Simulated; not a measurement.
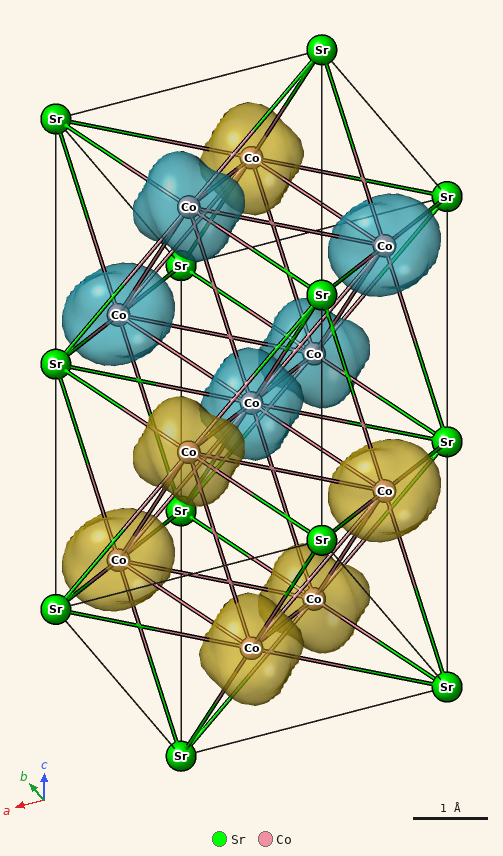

The picture shows: SrCo$_{3}$. Isosurfaces of the magnetisation density (up minus down) at +0.2 (yellow) and −0.2 e/Å³ (cyan), seen at an oblique angle. Sticks mark near contacts.

Space group Pm-3m (the run itself found P4mm); started from the AuCu3 prototype, which need not be the ambient phase; not relaxed (largest force 0.6 eV/Å); the SCF solution may not be the lowest one; the program warned that another magnetic order may lie lower; spin-polarised.

Method: DFT PBE, scalar-relativistic, plane waves, PAW.

Core electrons are frozen (PAW), and the valence fields are smoothed inside the atomic spheres.

Which atoms carry the moments, and with what signs?

The largest spin moments sit on Co: +1.5 μB (×2), +1.3 μB, −1.3 μB and −1.5 μB (×2) in one cell of 8 atoms: antiferromagnetic in this solution, which needn't be the ground state, with some nearest magnetic neighbours parallel and some opposed. The cell of the calculation (8 atoms) carries 0.0 μB of net spin moment.

Time and hardware: the PBE single point behind this (8 atoms in its input) took 78 s of wall time on 2 threads of Arm Neoverse V2, with a peak memory of 0.81 GiB. The host was shared with other jobs. The program was a development build.
